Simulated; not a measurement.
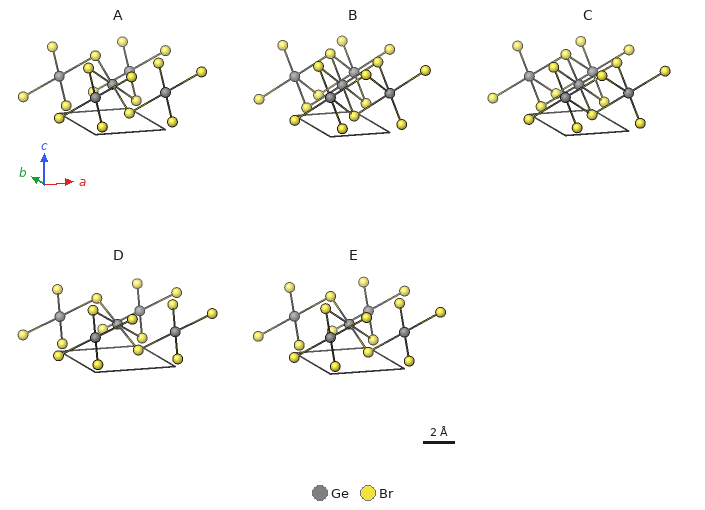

5 geometries from one relaxation of a free-standing layer of GeBr$_{2}$ (a generated structure, set up in P2_1/c) (coarse preliminary run), in shuffled order. Style: ball-and-stick. Shown: the cell of the calculation, outlined in the plane, without the vacuum, slightly off an axis.

Method: DFT PBE, scalar-relativistic, plane waves, PAW. Settings: plane-wave cutoff 420 eV; k-point mesh 4 × 4 × 1; occupations gaussian; smearing width 0.1 eV; no spin polarisation; cell and atoms relaxed; force threshold 0.04 eV/Å; at most 70 steps.

Put them in the order of the run, from the start to the converged end.

D, E, A, C, B. They are steps 0, 2, 3, 5, 8, at +243 meV per atom, +189 meV per atom, +134 meV per atom, +19.0 meV per atom relative to the last. The energy falls by 243 meV per atom in 7 accepted moves (8 points after the start). Largest force component: 0.13 eV/Å at the start, 0.0032 eV/Å at the end. At 1 point the geometry stayed and the basis and grid were re-selected for the new cell (energy shift of 0.5 meV per atom at most each time). The largest moves, 0.56 Å, are those of Br atoms. Ge stays in place. In the plane the drawn cell goes a 5.489 → 4.085 Å (−25.6 %), b 6.990 → 7.032 Å (+0.6 %). Near-neighbour distances that change, for instance: Br–Ge 3.818 → 2.848 Å, Br–Ge 2.701 → 2.844 Å, Br–Ge 2.769 → 2.848 Å. New bonds form, among them: Br–Ge (3.82 → 2.85 Å). Bond angles that change, for instance: Ge–Br–Ge 108.7° → 91.2°, Br–Ge–Br 92.1° → 88.8°, Br–Ge–Br 87.9° → 91.2°. The program noted that it reset the height of the cell. Cost: 2.6 min on 1 thread of Intel(R) Xeon(R) 6975P-C (Granite Rapids), with other jobs on the host, peak memory 1.1 GiB.
